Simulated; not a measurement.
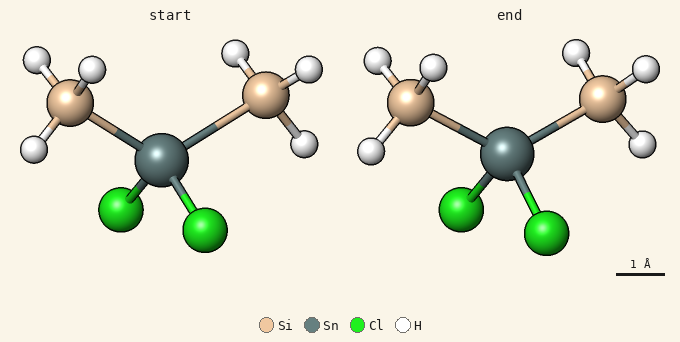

The structure of SnSi2H6Cl2 before (left) and after (right) a relaxation, at one scale.

Style: ball-and-stick. Shown at a tilt.

Level of theory: RKS wB97X-V/def2-TZVP.

Input file:
```yaml
crystal:
  periodic: [false, false, false]
  atoms:
    - {symbol: Si, position_ang: [-2.215095, 0.532968, 0.671710]}
    - {symbol: Sn, position_ang: [0.304391, 0.467750, -0.545431]}
    - {symbol: Si, position_ang: [2.116729, -1.069421, 0.278838]}
    - {symbol: Cl, position_ang: [-0.125276, -0.220477, -2.670682]}
    - {symbol: Cl, position_ang: [0.809194, 2.542233, -0.636987]}
    - {symbol: H, position_ang: [-2.386341, 1.138415, 1.872803]}
    - {symbol: H, position_ang: [-2.693595, -0.924641, 0.483336]}
    - {symbol: H, position_ang: [-3.180528, 1.312450, -0.332541]}
    - {symbol: H, position_ang: [3.264559, -0.658453, -0.384918]}
    - {symbol: H, position_ang: [2.488687, -0.675388, 1.668503]}
    - {symbol: H, position_ang: [1.781321, -2.511536, 0.178828]}
basis:
  gaussian: {orbitals: def2-TZVP}
hamiltonian: {xc: {name: wB97X-V}}
relax: {f_tol: 0.001, max_steps: 2}
output: {forces: true}
```

Run as
```bash
dft run in.yaml --threads 4 --pin off --events-out ev --progress --plain --max-ram 11315MiB
```

Summarise the run.

Answer. The relaxation stopped without meeting its thresholds, so the last structure isn't shown to be converged. The input was poor on purpose: steps. Over 1 geometry step the energy falls by 25.8 kcal/mol. Largest force component: 5.2 eV/Å at the start, 1.2 eV/Å at the end. Sn2 moves most after the best rigid fit: 0.19 Å. By element the largest moves are Sn 0.19 Å, Si 0.12 Å, Cl 0.10 Å, H 0.07 Å. Near-neighbour distances that change, for instance: Si1–Sn2 2.799 → 2.538 Å, Sn2–Cl5 2.137 → 2.327 Å, Si1–H8 1.596 → 1.513 Å, Si1–H6 1.356 → 1.437 Å. Bond angles that change, for instance: H6–Si1–H7 119.3° → 111.8°, Si3–Sn2–Cl5 115.9° → 109.3°, Si1–Sn2–Si3 121.4° → 127.6°. Cost: 37 s on 4 threads of Arm Neoverse V1, with other jobs on the host.
